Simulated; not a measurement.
# Short-range order in amorphous Ge₂₈Sb₆Te₃₇

Amorphous Ge₂₈Sb₆Te₃₇ at 6.24 g/cm³. 71 atoms were held at 1400 K for 1.05 ps with the machine-learned potential MACE-MP-0b2 and cooled to 300 K within 4 ps, a quench that leaves the atoms little time to order. After that cell and atoms were relaxed with PBE+D3(BJ), which took the density from 5.67 to 6.24 g/cm³. g(r) compares the number of pairs at each distance with that of a uniform spread of atoms, here smoothed by 0.05 Å. Other pairs aren't drawn.

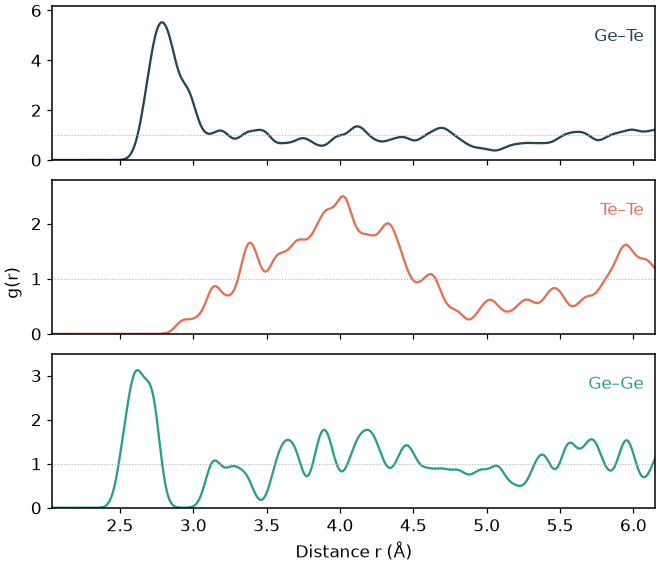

g(r) of Ge–Te peaks at 2.8 Å. The first shell has no sharp end: counted to 3.6 Å, a Ge atom has 4.4 Te neighbours on average, and 0.1 Å less or more makes that 4.2 or 4.5. Beyond 6.2 Å, half the width of the box, the cell's own copies would show.

Unless a measurement is named, the values are calculated.

The run (cell relaxation, PBE+D3(BJ), Ge28Sb6Te37, 71 atoms, k-mesh 1×1×1, cutoff 420 eV) took 28 min on 4 threads of Arm Neoverse V2, shared host.
